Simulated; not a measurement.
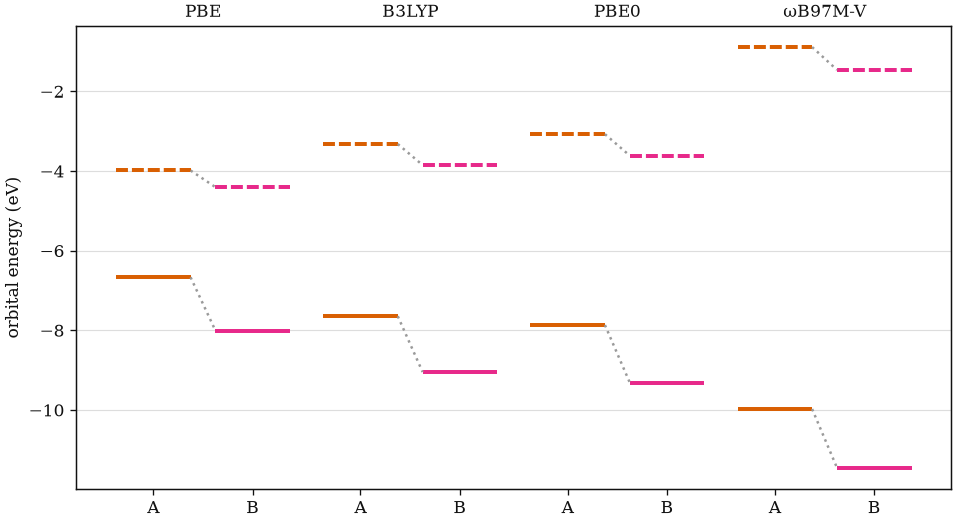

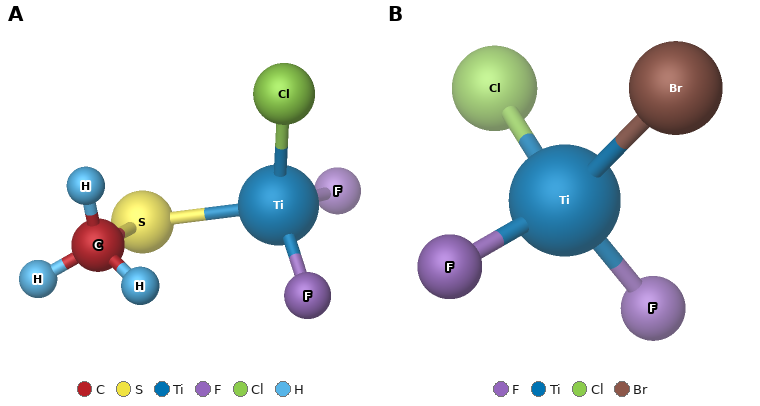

One change: A, CH₃ClF₂STi (SMILES C[S][Ti]([F])([F])[Cl]), becomes B, TiBrClF₂ (SMILES [F][Ti]([F])([Cl])[Br]). CH₃S (bound through S) on Ti is replaced by Br. HOMO (solid) and LUMO (dashed) computed in def2-TZVPP at PBE0-D4/def2-TZVP geometries, both minima by their frequencies, gas phase.

What does the change do to HOMO and LUMO?

PBE: the HOMO falls by 1.34 eV, the LUMO falls by 0.42 eV, and the separation goes from 2.68 to 3.60 eV. B3LYP: the HOMO falls by 1.40 eV, the LUMO falls by 0.53 eV, and the separation goes from 4.32 to 5.20 eV. PBE0: the HOMO falls by 1.45 eV, the LUMO falls by 0.54 eV, and the separation goes from 4.79 to 5.70 eV. ωB97M-V: the HOMO falls by 1.48 eV, the LUMO falls by 0.57 eV, and the separation goes from 9.09 to 9.99 eV.

Do the functionals agree on the effect?

They agree on the direction for both levels; the HOMO shift lies between −1.48 and −1.34 eV and the LUMO shift between −0.57 and −0.42 eV, while the separations themselves differ by up to 6.4 eV between functionals.

Note: one conformer of each flexible molecule.
